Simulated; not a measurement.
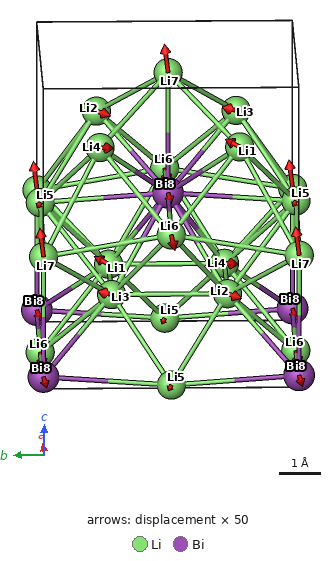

This is a relaxation of a crystal of Li₇Bi (a generated structure, set up in Cm). The starting structure is drawn; red arrows show the displacements (the part carried along by the change of the cell is left out), 50 times their true length.

The picture is a ball-and-stick view of the conventional cell (2 times the calculation's cell), seen from a free direction. Lengths and directions refer to the drawn axes.

These are results of an electronic-structure code, DFT PBE, scalar-relativistic, plane waves, PAW, not measurements. Set-up: plane-wave cutoff 420 eV; k-point mesh 8 × 8 × 8; occupations fermi dirac; smearing width 0.15 eV; no spin polarisation; cell and atoms relaxed; force threshold 0.001 eV/Å; at most 60 steps.

> Which element moves most?

Lithium: up to 0.015 Å, against 0.006 Å for bismuth.

> What did the optimiser do to the structure, and how much energy did it gain?

The largest move relative to the cell is that of Li7, 0.015 Å roughly along +c. By element the largest moves are Li 0.015 Å, Bi 0.006 Å. The volume changes by +0.5 %, with a 6.377 → 6.423 Å (+0.7 %), b 6.385 → 6.424 Å (+0.6 %), c 7.761 → 7.693 Å (−0.9 %). Near-neighbour distances that change, for instance: Li1–Li4 2.895 → 2.927 Å, Li1–Li3 2.897 → 2.927 Å, Li5–Bi8 3.197 → 3.220 Å, Li5–Li7 3.234 → 3.253 Å. The space group (tolerance 0.01 Å) goes from Imm2 (No. 44) to I4mm (No. 107). The energy falls by 0.2 meV per atom in 4 accepted moves (5 points after the start). The largest force component goes from 0.012 to 0.00041 eV/Å. The pressure goes from 0.07 to 0.00 GPa. The SCF was repeated once at an unchanged geometry on a basis and grid sized afresh for the cell, which shifted the energy by less than 0.05 meV per atom at most.

Run time: the PBE cell relaxation behind this (8 atoms in its input) took 90 s (wall time) on 4 threads of Arm Neoverse V1, with a peak memory of 0.85 GiB. The command was `dft run input.yaml --threads 4 --pin off --max-ram 8192MiB --backend cpu --events-out ev --progress --plain --runs-dir out`. The host was shared, and the program was a development build.
